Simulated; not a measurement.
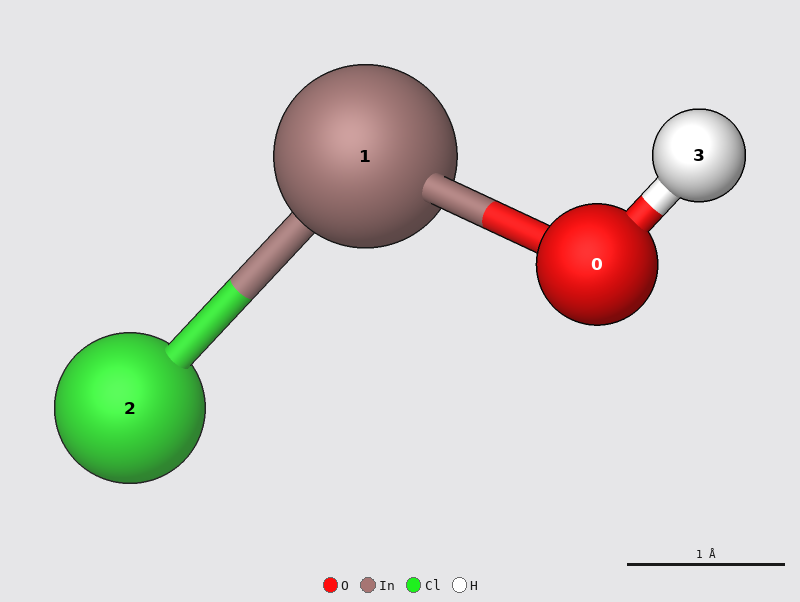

The picture shows the input geometry. Atoms are numbered from 0, in the order of the input.

Input:

```yaml
crystal:
  periodic: [false, false, false]
  atoms:
    - {symbol: O, position_ang: [-0.978985, 0.722722, -0.669195]}
    - {symbol: In, position_ang: [0.911993, 0.640349, -0.024666]}
    - {symbol: Cl, position_ang: [2.382632, 2.310877, -0.830221]}
    - {symbol: H, position_ang: [-1.440293, -0.090717, -0.435499]}
basis:
  gaussian: {orbitals: def2-TZVP}
magnetization: {spin_polarized: true, initial_magnetization: 1}
hamiltonian: {xc: pbe0, dispersion: d4}
relax: {f_tol: 0.005, max_steps: 200, constraints: [{sites: [3, 0, 1, 2]}]}
```

Result:

```
Error: invalid value for `relax.constraints`: every degree of freedom is frozen — there is nothing to relax (a `cell:` block would make this a fixed-fractional-coordinate cell relaxation)
```

The input was rejected before any iteration.

Timing: the run behind this (4 atoms in its input) lasted 0.05 s of wall time on 4 threads (processor not recorded). The program was a development build.
